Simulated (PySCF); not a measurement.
## Single-point calculation, with input and output: C$_{3}$H$_{9}$Ra (charge −1)

The run: single-point calculation of C$_{3}$H$_{9}$Ra, charge −1. Method and program: RKS PBE0, Ra CRENBL with ECP78, C def2-SVP, H def2-SVP; non-relativistic Hamiltonian with a scalar-relativistic core potential; density fitting (PySCF 2.14.0).

It belongs to a series of runs on one base structure; here: finer grid at the relaxed geometry.

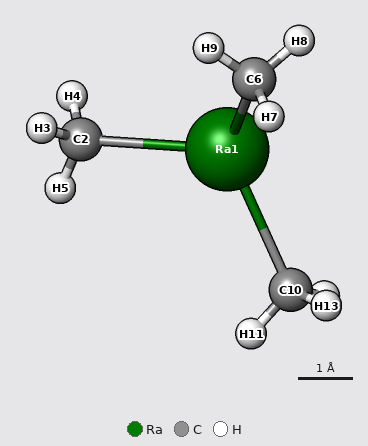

Figure 1. The structure as given in the input (ball-and-stick view, seen at an oblique angle; atoms are numbered from 1 in the order of the input). Sticks mark near contacts.

**Key numbers**

| quantity | value |
| --- | --- |
| outcome | converged |
| total energy | −143.516811 hartree |
| HOMO | −0.61 eV |
| LUMO | 2.31 eV |
| largest force (length of the vector) | 0.015 eV/Å |
| hardware | 2 threads of Arm Neoverse V1, 24 GiB of memory available, shared host |
| wall time | 27 s (CPU time 54 s) |
| peak memory | 3.2 GiB |

**The input**
```python
mol = gto.M(atom='''
Ra    -0.00000    -0.00000     0.68097
C      2.82986    -0.00448    -0.00513
H      3.10093     0.73374    -0.79325
H      3.49791     0.25062     0.85142
H      3.21839    -0.97819    -0.38135
C     -1.41105     2.45297    -0.00513
H     -2.18590     2.31862    -0.79325
H     -1.96600     2.90397     0.85142
H     -0.76206     3.27631    -0.38135
C     -1.41881    -2.44849    -0.00513
H     -0.91503    -3.05235    -0.79325
H     -1.53191    -3.15459     0.85142
H     -2.45633    -2.29811    -0.38135''',
    basis={'Ra': 'CRENBL', 'C': 'def2-SVP', 'H': 'def2-SVP'},
    ecp={'Ra': 'CRENBL'},
    charge=-1, spin=0)
mf = dft.RKS(mol, xc='PBE0')
mf.grids.atom_grid = (75, 302)  # f atoms: at least (60, 302), unpruned
mf = mf.density_fit()  # Ra AutoAux, C def2-universal-JKFIT, H def2-universal-JKFIT
mf.conv_tol = 1e-09; mf.max_cycle = 55
mf.kernel(dm0)
```

The script is an equivalent of the set-up of the self-consistent field. The run itself was carried out by a driver, which started from the orbitals of the step before it where there was one and computed the further properties.

Launched with:
```bash
OMP_NUM_THREADS=2 python <driver script>
```

**The program's output**
```
init E= -143.516810724057
  HOMO = -0.0223139474490981  LUMO = 0.0847933571538402  gap/eV = 2.91454
cycle= 1 E= -143.516810742022  delta_E= -1.8e-08  |g|= 2.25e-05  |ddm|= 0.000959
  HOMO = -0.0223135371053313  LUMO = 0.0847931027104742  gap/eV = 2.91452
cycle= 2 E= -143.516810742247  delta_E= -2.25e-10  |g|= 1.38e-05  |ddm|= 9.85e-05
  HOMO = -0.022314746011215  LUMO = 0.0847931027757998  gap/eV = 2.91455
Extra cycle  E= -143.51681074221  delta_E= 3.68e-11  |g|= 1.84e-05  |ddm|= 7.16e-05
converged SCF energy = -143.51681074221
```

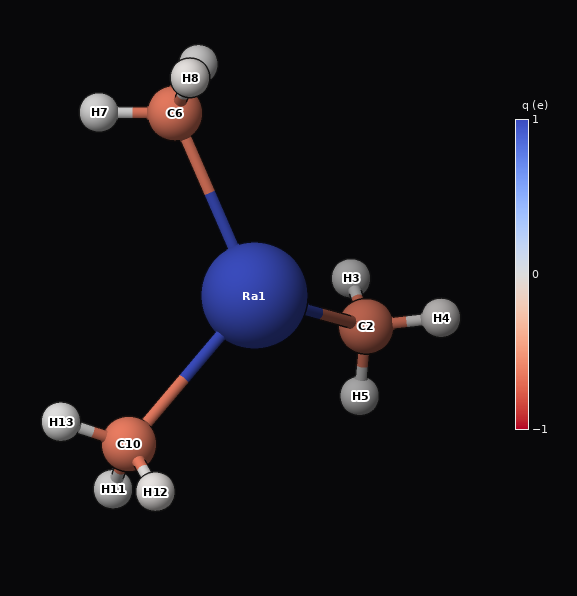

Figure 2. Mulliken charges, as the colour of each atom (ball-and-stick view, seen at a tilt; atoms are numbered from 1 in the order of the input). By element: Ra +0.99, C −0.63 and H −0.02 to −0.01 e.
